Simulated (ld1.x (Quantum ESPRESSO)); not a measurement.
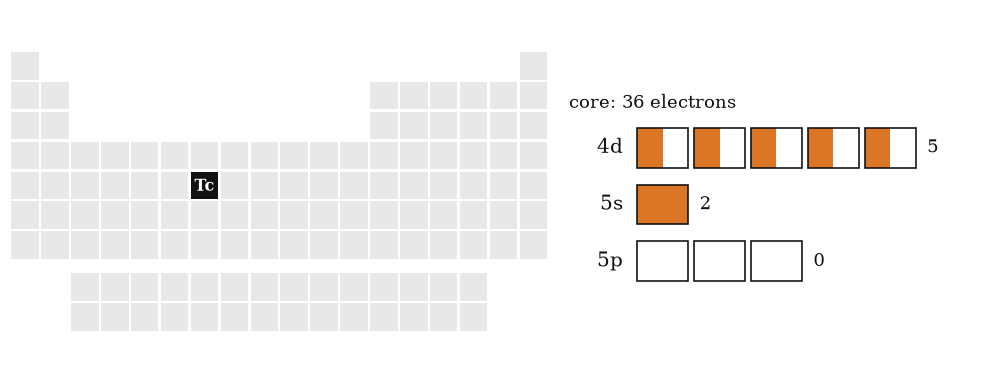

Left, the place of technetium in the periodic table; right, the valence shells of the reference configuration: a box for each of the 2l + 1 orbitals, shaded by the share of the shell that is filled, with the electron count at the right.

Tc: pseudopotential generation (part 1 of 2)

- system: technetium (Tc, Z = 43), core [Kr], reference valence 4d5 5s2 5p0, valence charge 7.
- method: PAW potential, PBE, fully relativistic, made with ld1.x (Quantum ESPRESSO) 7.5

**Input file**
```
 &input
   title='Tc', zed=43., rel=2, dft='PBE', iswitch=3,
   config='[Kr] 4d5 5s2 5p0', rel_dist='average',
   nld=5, rlderiv=4.10, eminld=-2.0, emaxld=5.0, deld=0.02
 /
 &inputp
   pseudotype=3, lpaw=.true., tm=.true., lloc=-1, rcloc=2.30,
   nlcc=.false.,
   which_augfun='PSQ', rmatch_augfun_nc=.true.,
   file_pseudopw='Tc.UPF', file_wfcaegen='ae.wfc', file_wfcncgen='nc.wfc', file_beta='beta', file_chi='chi', file_wfcusgen='us.wfc'
 /
6
5S  1  0   2.00   0.00  2.00  2.75  0.0
5S  1  0   0.00   0.40  2.00  2.75  0.0
5P  2  1   0.00   0.00  3.55  3.80  0.0
5P  2  1   0.00   1.50  3.55  3.80  0.0
4D  3  2   5.00   0.00  1.80  2.25  0.0
4D  3  2   0.00   0.20  1.80  2.25  0.0
 &test
   configts(1)='4d5 5s2 5p0'
 /
```

**Input of the test run**
```
 &input
   title='Tc', zed=43., rel=2, dft='PBE', iswitch=2,
   config='[Kr] 4d5 5s2 5p0', rel_dist='average'
 /
 &test
   file_pseudo='Tc.UPF', nconf=8,
   configts(1)='4d5 5s2 5p0',
   configts(2)='4d5 5s1 5p0',
   configts(3)='4d5 5s0 5p0',
   configts(4)='4d4 5s0 5p0',
   configts(5)='4d6 5s0 5p0',
   configts(6)='4d5 5s0 5p1',
   configts(7)='4d5 5s0 5p2',
   configts(8)='4d4 5s2 5p0'
 /
```

Run as:
```bash
ld1.x < Tc.in > Tc.out
```

**Log**
```
     Program LD1 v.7.5
     --------------------------- All-electron run ----------------------------

     Tc
     dirac relativistic calculation

     atomic number is 43.00
     dft =PBE   lsd =0 sic =0 latt =0  beta=0.20 tr2=1.0E-14
     Exchange-correlation= PBE
                           (   1   4   3   4   0   0   0)
     mesh =1231 r(mesh) = 100.86670 a.u. xmin = -7.00 dx = 0.01250
     1 Ry =  13.60569312 eV, c = 137.03599908

     n l j   nl                  e(Ry)          e(Ha)          e(eV)
     Spin orbit split results
     1 0 0.5 1S 1( 2.00)     -1533.0547      -766.5273    -20858.2713
     2 0 0.5 2S 1( 2.00)      -218.6774      -109.3387     -2975.2582
     2 1 0.5 2P 1( 2.00)      -201.6417      -100.8209     -2743.4755
     2 1 1.5 2P 1( 4.00)      -192.9502       -96.4751     -2625.2218
     3 0 0.5 3S 1( 2.00)       -38.0944       -19.0472      -518.3007
     3 1 0.5 3P 1( 2.00)       -31.5486       -15.7743      -429.2405
     3 1 1.5 3P 1( 4.00)       -30.0952       -15.0476      -409.4662
     4 0 0.5 4S 1( 2.00)        -5.3905        -2.6952       -73.3412
     4 1 0.5 4P 1( 2.00)        -3.4795        -1.7397       -47.3410
     4 1 1.5 4P 1( 4.00)        -3.2629        -1.6314       -44.3937
     3 2 1.5 3D 1( 4.00)       -18.5196        -9.2598      -251.9721
     3 2 2.5 3D 1( 6.00)       -18.2402        -9.1201      -248.1711
     4 2 1.5 4D 1( 2.00)        -0.5023        -0.2512        -6.8342
     4 2 2.5 4D 1( 3.00)        -0.4813        -0.2406        -6.5483
     5 0 0.5 5S 1( 2.00)        -0.3706        -0.1853        -5.0425
     5 1 0.5 5P 1( 0.00)        -0.1096        -0.0548        -1.4908
     5 1 1.5 5P 1( 0.00)        -0.0999        -0.0499        -1.3586
     Averaged results
     1 0     1S 1( 2.00)     -1533.0547      -766.5273    -20858.2713
     2 0     2S 1( 2.00)      -218.6774      -109.3387     -2975.2582
     2 1     2P 1( 6.00)      -195.8474       -97.9237     -2664.6397
     3 0     3S 1( 2.00)       -38.0944       -19.0472      -518.3007
     3 1     3P 1( 6.00)       -30.5797       -15.2898      -416.0576
     4 0     4S 1( 2.00)        -5.3905        -2.6952       -73.3412
     4 1     4P 1( 6.00)        -3.3351        -1.6675       -45.3761
     3 2     3D 1(10.00)       -18.3520        -9.1760      -249.6915
     4 2     4D 1( 5.00)        -0.4897        -0.2448        -6.6627
     5 0     5S 1( 2.00)        -0.3706        -0.1853        -5.0425
     5 1     5P 1( 0.00)        -0.1031        -0.0515        -1.4027

     final scf error:  6.8E-15 reached in  32 iterations

     Etot =   -8572.547514 Ry,   -4286.273757 Ha, -116635.450760 eV

     Ekin =    8904.933216 Ry,    4452.466608 Ha,  121157.788614 eV
     Encl =  -20715.367102 Ry,  -10357.683551 Ha, -281846.927721 eV
     Eh   =    3494.807301 Ry,    1747.403650 Ha,   47549.275661 eV
     Exc  =    -256.920929 Ry,    -128.460464 Ha,   -3495.587314 eV

     normalization and overlap integrals

     s(1S/1S) =  1.000000  <r> =   0.0343  <r2> =    0.0016  r(max) =   0.0224
     s(2S/2S) =  1.000000  <r> =   0.1492  <r2> =    0.0263  r(max) =   0.1257
     s(2P/2P) =  1.000000  <r> =   0.1271  <r2> =    0.0198  r(max) =   0.0979
     s(2P/2P) =  1.000000  <r> =   0.1318  <r2> =    0.0212  r(max) =   0.1017
     s(3S/3S) =  1.000000  <r> =   0.4152  <r2> =    0.1975  r(max) =   0.3730
     s(3P/3P) =  1.000000  <r> =   0.4090  <r2> =    0.1949  r(max) =   0.3593
     s(3P/3P) =  1.000000  <r> =   0.4196  <r2> =    0.2049  r(max) =   0.3684
     s(4S/4S) =  1.000000  <r> =   1.0576  <r2> =    1.2678  r(max) =   0.9525
     s(4P/4P) =  1.000000  <r> =   1.1520  <r2> =    1.5213  r(max) =   1.0013
     s(4P/4P) =  1.000000  <r> =   1.1823  <r2> =    1.6028  r(max) =   1.0266
     s(3D/3D) =  1.000000  <r> =   0.3970  <r2> =    0.1892  r(max) =   0.3092
     s(3D/3D) =  1.000000  <r> =   0.4005  <r2> =    0.1924  r(max) =   0.3131
     s(4D/4D) =  1.000000  <r> =   1.7098  <r2> =    3.6018  r(max) =   1.2697
     s(4D/4D) =  1.000000  <r> =   1.7326  <r2> =    3.7044  r(max) =   1.2697
     s(5S/5S) =  1.000000  <r> =   3.3009  <r2> =   12.5285  r(max) =   2.7218
     s(5P/5P) =  1.000000  <r> =   4.6637  <r2> =   25.7112  r(max) =   3.5834
     s(5P/5P) =  1.000000  <r> =   4.8308  <r2> =   27.5944  r(max) =   3.7203

     ------------------------ End of All-electron run ------------------------

     --------------------- Generating PAW atomic setup --------------------

      Generating local potential from pseudized AE potential:
      Matching radius rcloc =   2.3000

      Local pseudo, rcloc= 2.314 Estimated cut-off energy=     4.64 Ry

      Computing core charge for PAW:

       r > 1.32 : true rho core
       r < 1.32 : rho core = a sin(br)/r    a=   8.40  b=   1.92

      Integrated core pseudo-charge :   8.41

     Fully relativistic calculation: |psi|^2

     Wfc 5S LC norm =  0.99996464 SC norm =  0.00003466 missing  0.00000070
     Speed at rcutus      0.447 a.u.,  v/c =  0.003264,  (v/c)^2 =  0.00001065

     Wfc 5P LC norm =  0.99998305 SC norm =  0.00001688 missing  0.00000007
     Speed at rcutus      0.279 a.u.,  v/c =  0.002038,  (v/c)^2 =  0.00000415

     Wfc 5P LC norm =  0.99998427 SC norm =  0.00001401 missing  0.00000172
     Speed at rcutus      0.279 a.u.,  v/c =  0.002038,  (v/c)^2 =  0.00000415

     Wfc 4D LC norm =  0.99986357 SC norm =  0.00013642 missing  0.00000001
     Speed at rcutus      0.503 a.u.,  v/c =  0.003670,  (v/c)^2 =  0.00001347

     Wfc 4D LC norm =  0.99986655 SC norm =  0.00013331 missing  0.00000014
     Speed at rcutus      0.514 a.u.,  v/c =  0.003749,  (v/c)^2 =  0.00001405
      Wfc-us  5S rcutus= 2.756  Estimated cut-off energy=     5.86 Ry
      Wfc-us  5S rcutus= 2.756  Estimated cut-off energy=     7.18 Ry
      Wfc-us  5P rcutus= 3.814  Estimated cut-off energy=     5.19 Ry
      Wfc-us  5P rcutus= 3.814  Estimated cut-off energy=     5.16 Ry
      Wfc-us  5P rcutus= 3.814  Estimated cut-off energy=    10.55 Ry
      Wfc-us  5P rcutus= 3.814  Estimated cut-off energy=    10.38 Ry
      Wfc-us  4D rcutus= 2.256  Estimated cut-off energy=    22.97 Ry
      Wfc-us  4D rcutus= 2.256  Estimated cut-off energy=    22.94 Ry
      Wfc-us  4D rcutus= 2.256  Estimated cut-off energy=    31.34 Ry
      Wfc-us  4D rcutus= 2.256  Estimated cut-off energy=    30.58 Ry

     Required augmentation: PSQ   radius:    3.800000

     Q pseudized with Bessel functions
     Expected ecutrho=     129.4494 due to l1=  2   l2=  2

     Estimated PAW energy = -272.128726 Ryd

     The PAW screened D coefficients
     0.72328     0.71358     0.00000     0.00000     0.00000     0.00000
     0.00000     0.00000     0.00000     0.00000
     0.71358     0.70747     0.00000     0.00000     0.00000     0.00000
     0.00000     0.00000     0.00000     0.00000
     0.00000     0.00000     0.22992     0.00000     0.31865     0.00000
     0.00000     0.00000     0.00000     0.00000
     0.00000     0.00000     0.00000     0.21052     0.00000     0.30069
     0.00000     0.00000     0.00000     0.00000
     0.00000     0.00000     0.31865     0.00000     0.51633     0.00000
     0.00000     0.00000     0.00000     0.00000
     0.00000     0.00000     0.00000     0.30069     0.00000     0.50997
     0.00000     0.00000     0.00000     0.00000
     0.00000     0.00000     0.00000     0.00000     0.00000     0.00000
    -0.91826     0.00000    -0.54603     0.00000
     0.00000     0.00000     0.00000     0.00000     0.00000     0.00000
     0.00000    -0.89130     0.00000    -0.53004
     0.00000     0.00000     0.00000     0.00000     0.00000     0.00000
    -0.54603     0.00000    -0.34129     0.00000
     0.00000     0.00000     0.00000     0.00000     0.00000     0.00000
     0.00000    -0.53004     0.00000    -0.32568

     The PAW descreened D coefficients (US)
     0.59254     0.55067     0.00000     0.00000     0.00000     0.00000
     0.00000     0.00000     0.00000     0.00000
     0.55067     0.51320     0.00000     0.00000     0.00000     0.00000
     0.00000     0.00000     0.00000     0.00000
     0.00000     0.00000     0.14567     0.00000    -0.08434     0.00000
     0.00000     0.00000     0.00000     0.00000
     0.00000     0.00000     0.00000     0.14557     0.00000    -0.07404
     0.00000     0.00000     0.00000     0.00000
     0.00000     0.00000    -0.08434     0.00000     0.08054     0.00000
     0.00000     0.00000     0.00000     0.00000
     0.00000     0.00000     0.00000    -0.07404     0.00000     0.08826
     0.00000     0.00000     0.00000     0.00000
     0.00000     0.00000     0.00000     0.00000     0.00000     0.00000
     1.00276     0.00000     0.71059     0.00000
     0.00000     0.00000     0.00000     0.00000     0.00000     0.00000
     0.00000     0.95715     0.00000     0.69356
     0.00000     0.00000     0.00000     0.00000     0.00000     0.00000
     0.71059     0.00000     0.47677     0.00000
     0.00000     0.00000     0.00000     0.00000     0.00000     0.00000
     0.00000     0.69356     0.00000     0.48010

     ------------------- End of pseudopotential generation -------------------

     --------------------------- All-electron run ----------------------------

     Tc
     dirac relativistic calculation

     atomic number is 43.00
     dft = SLA  PW   PBX  PBC   lsd =0 sic =0 latt =0  beta=0.20 tr2=1.0E-14
     Exchange-correlation=  SLA  PW   PBX  PBC
                           (   1   4   3   4   0   0   0)
     mesh =1231 r(mesh) = 100.86670 a.u. xmin = -7.00 dx = 0.01250
     1 Ry =  13.60569312 eV, c = 137.03599908

     n l j   nl                  e(Ry)          e(Ha)          e(eV)
     Spin orbit split results
     1 0 0.5 1S 1( 2.00)     -1533.0547      -766.5273    -20858.2713
     2 0 0.5 2S 1( 2.00)      -218.6774      -109.3387     -2975.2582
     2 1 0.5 2P 1( 2.00)      -201.6417      -100.8209     -2743.4755
     2 1 1.5 2P 1( 4.00)      -192.9502       -96.4751     -2625.2218
     3 0 0.5 3S 1( 2.00)       -38.0944       -19.0472      -518.3007
     3 1 0.5 3P 1( 2.00)       -31.5486       -15.7743      -429.2405
     3 1 1.5 3P 1( 4.00)       -30.0952       -15.0476      -409.4662
     4 0 0.5 4S 1( 2.00)        -5.3905        -2.6952       -73.3412
     4 1 0.5 4P 1( 2.00)        -3.4795        -1.7397       -47.3410
     4 1 1.5 4P 1( 4.00)        -3.2629        -1.6314       -44.3937
     3 2 1.5 3D 1( 4.00)       -18.5196        -9.2598      -251.9721
     3 2 2.5 3D 1( 6.00)       -18.2402        -9.1201      -248.1711
     4 2 1.5 4D 1( 2.00)        -0.5023        -0.2512        -6.8342
     4 2 2.5 4D 1( 3.00)        -0.4813        -0.2406        -6.5483
     5 0 0.5 5S 1( 2.00)        -0.3706        -0.1853        -5.0425
     5 1 0.5 5P 1( 0.00)        -0.1096        -0.0548        -1.4908
     5 1 1.5 5P 1( 0.00)        -0.0999        -0.0499        -1.3586
     Averaged results
     1 0     1S 1( 2.00)     -1533.0547      -766.5273    -20858.2713
     2 0     2S 1( 2.00)      -218.6774      -109.3387     -2975.2582
     2 1     2P 1( 6.00)      -195.8474       -97.9237     -2664.6397
     3 0     3S 1( 2.00)       -38.0944       -19.0472      -518.3007
     3 1     3P 1( 6.00)       -30.5797       -15.2898      -416.0576
     4 0     4S 1( 2.00)        -5.3905        -2.6952       -73.3412
     4 1     4P 1( 6.00)        -3.3351        -1.6675       -45.3761
     3 2     3D 1(10.00)       -18.3520        -9.1760      -249.6915
     4 2     4D 1( 5.00)        -0.4897        -0.2448        -6.6627
     5 0     5S 1( 2.00)        -0.3706        -0.1853        -5.0425
     5 1     5P 1( 0.00)        -0.1031        -0.0515        -1.4027

     final scf error:  6.8E-15 reached in  32 iterations

     Etot =   -8572.547514 Ry,   -4286.273757 Ha, -116635.450760 eV

     Ekin =    8904.933216 Ry,    4452.466608 Ha,  121157.788614 eV
     Encl =  -20715.367102 Ry,  -10357.683551 Ha, -281846.927721 eV
     Eh   =    3494.807301 Ry,    1747.403650 Ha,   47549.275661 eV
     Exc  =    -256.920929 Ry,    -128.460464 Ha,   -3495.587314 eV

     normalization and overlap integrals

     s(1S/1S) =  1.000000  <r> =   0.0343  <r2> =    0.0016  r(max) =   0.0224
     s(2S/2S) =  1.000000  <r> =   0.1492  <r2> =    0.0263  r(max) =   0.1257
     s(2P/2P) =  1.000000  <r> =   0.1271  <r2> =    0.0198  r(max) =   0.0979
     s(2P/2P) =  1.000000  <r> =   0.1318  <r2> =    0.0212  r(max) =   0.1017
     s(3S/3S) =  1.000000  <r> =   0.4152  <r2> =    0.1975  r(max) =   0.3730
     s(3P/3P) =  1.000000  <r> =   0.4090  <r2> =    0.1949  r(max) =   0.3593
     s(3P/3P) =  1.000000  <r> =   0.4196  <r2> =    0.2049  r(max) =   0.3684
     s(4S/4S) =  1.000000  <r> =   1.0576  <r2> =    1.2678  r(max) =   0.9525
     s(4P/4P) =  1.000000  <r> =   1.1520  <r2> =    1.5213  r(max) =   1.0013
     s(4P/4P) =  1.000000  <r> =   1.1823  <r2> =    1.6028  r(max) =   1.0266
     s(3D/3D) =  1.000000  <r> =   0.3970  <r2> =    0.1892  r(max) =   0.3092
     s(3D/3D) =  1.000000  <r> =   0.4005  <r2> =    0.1924  r(max) =   0.3131
     s(4D/4D) =  1.000000  <r> =   1.7098  <r2> =    3.6018  r(max) =   1.2697
     s(4D/4D) =  1.000000  <r> =   1.7326  <r2> =    3.7044  r(max) =   1.2697
     s(5S/5S) =  1.000000  <r> =   3.3009  <r2> =   12.5285  r(max) =   2.7218
     s(5P/5P) =  1.000000  <r> =   4.6637  <r2> =   25.7112  r(max) =   3.5834
     s(5P/5P) =  1.000000  <r> =   4.8308  <r2> =   27.5944  r(max) =   3.7203
```

(Continued in part 2.) Outcome of the run: generated, with a spurious state above the valence levels.

Time and hardware: the run behind this took 1.4 s of wall time on one thread (processor not recorded).
